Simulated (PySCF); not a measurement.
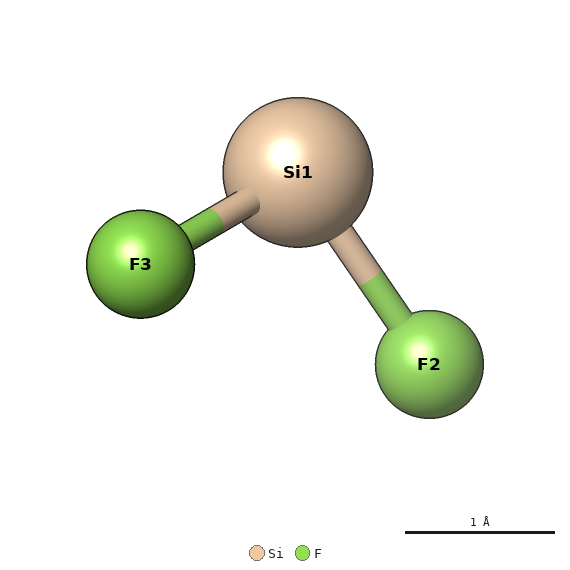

The atoms are numbered. Computed geometry: PBE0-D4/def2-TZVP optimisation. No frequency run is at hand to confirm it as a minimum.

Give the bond lengths.

```tsv
bond	length (Å)
Si1–F2	1.602
Si1–F3	1.602
```

Timing: the PBE0-D4/def2-TZVP relaxation behind this (3 atoms in its input) took 5.1 s of wall time on 4 threads of Arm Neoverse V1. The host was shared, so the time is rough.
